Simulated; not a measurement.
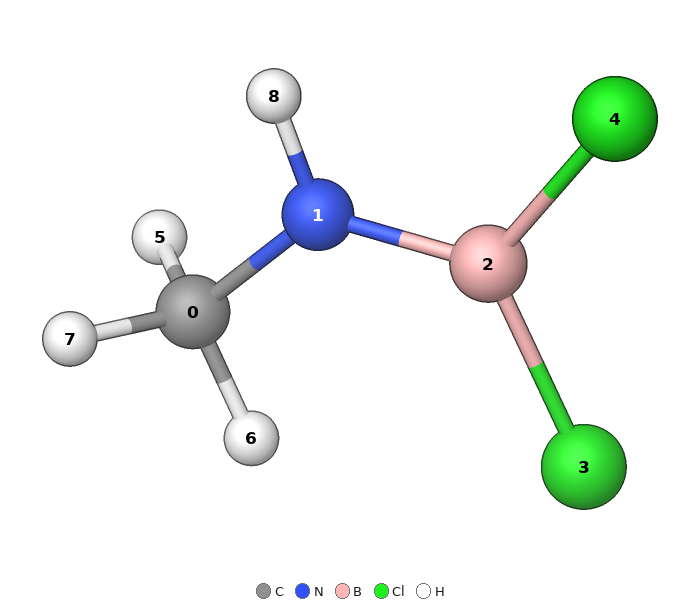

The picture shows the input geometry. Atoms are numbered from 0, in the order of the input.

The calculation was set up as follows.

```yaml
crystal:
  periodic: [false, false, false]
  atoms:
    - {symbol: C, position_ang: [-1.003497, -0.584702, 0.314239]}
    - {symbol: N, position_ang: [0.148161, 0.282485, 0.405806]}
    - {symbol: B, position_ang: [1.114134, 0.530105, -0.552779]}
    - {symbol: Cl, position_ang: [1.071475, -0.238111, -2.138370]}
    - {symbol: Cl, position_ang: [2.431651, 1.647592, -0.184547]}
    - {symbol: H, position_ang: [-1.932462, -0.018859, 0.425939]}
    - {symbol: H, position_ang: [-1.013924, -1.071906, -0.658917]}
    - {symbol: H, position_ang: [-0.974648, -1.358229, 1.086320]}
    - {symbol: H, position_ang: [0.247610, 0.765327, 1.285107]}
basis:
  gaussian: {orbitals: "6-31G*"}
hamiltonian: {xc: {name: r2SCAN}, dispersion: d3bj}
md: {timestep: 2 fs, n_steps: 50, ensemble: nvt_langevin, temperature: 1000, initial_velocities: maxwell_boltzmann, friction: 0.01, seed: 688}
```

It was started with:

```sh
dft run in.yaml --threads 4 --pin off --events-out ev --progress --plain --max-ram 10444MiB
```

Output (its end):

```
mean field -28311.93305854 eV, -1040.4443493839 hartree, gradient 2.2e-5 eV, S^2 0.000000; 1 other end points of the search recorded, 0 dependent functions left out
the calculation of the forces begins
reference -28311.93306593 eV, -1040.4443496556 hartree; 28, 28 occupied and 63, 63 virtual orbitals, 1118 factors
md step    50: t =   100.00 fs  T =  1045.3 K  F+E_penalty+E_count = -28311.99356175 eV  E_kin = 1.216086 eV  (51 SCF iters, 3 dispersion substeps)
Total energy: -28311.99356915 eV, -1040.4465731077 hartree
Atom 0 at    -1.018226    -0.148343    -0.422110 Å, force    -0.295187    -3.164568     3.232914 eV/Å
Atom 1 at     0.231665     0.317012     0.187406 Å, force     1.961619     0.405324    -0.506519 eV/Å
Atom 2 at     1.512582     0.584799    -0.454864 Å, force    -3.853821    -0.926253    -1.193477 eV/Å
Atom 3 at     1.424305     0.239528    -2.230104 Å, force     0.671083    -0.182546     0.244741 eV/Å
Atom 4 at     2.808655     1.446989     0.222909 Å, force     1.020498     0.476673     0.750000 eV/Å
Atom 5 at    -1.387330     0.611350    -1.029125 Å, force    -1.343383     1.368292    -1.192448 eV/Å
Atom 6 at    -0.887803    -1.096743    -1.027537 Å, force     0.084129     1.082031     0.675077 eV/Å
Atom 7 at    -1.768832    -0.452764     0.533080 Å, force     1.714895     0.981333    -2.768770 eV/Å
Atom 8 at     0.040899     0.951444     0.942095 Å, force     0.040168    -0.040286     0.758482 eV/Å
Dipole moment:    -0.453807     0.042309     0.330910 e Å
```

Self-consistency was reached.

Run time: the calculation behind this (9 atoms in its input) took 70 s on 4 threads of Arm Neoverse V2. The host was shared, so the time is rough. The program was a development build.
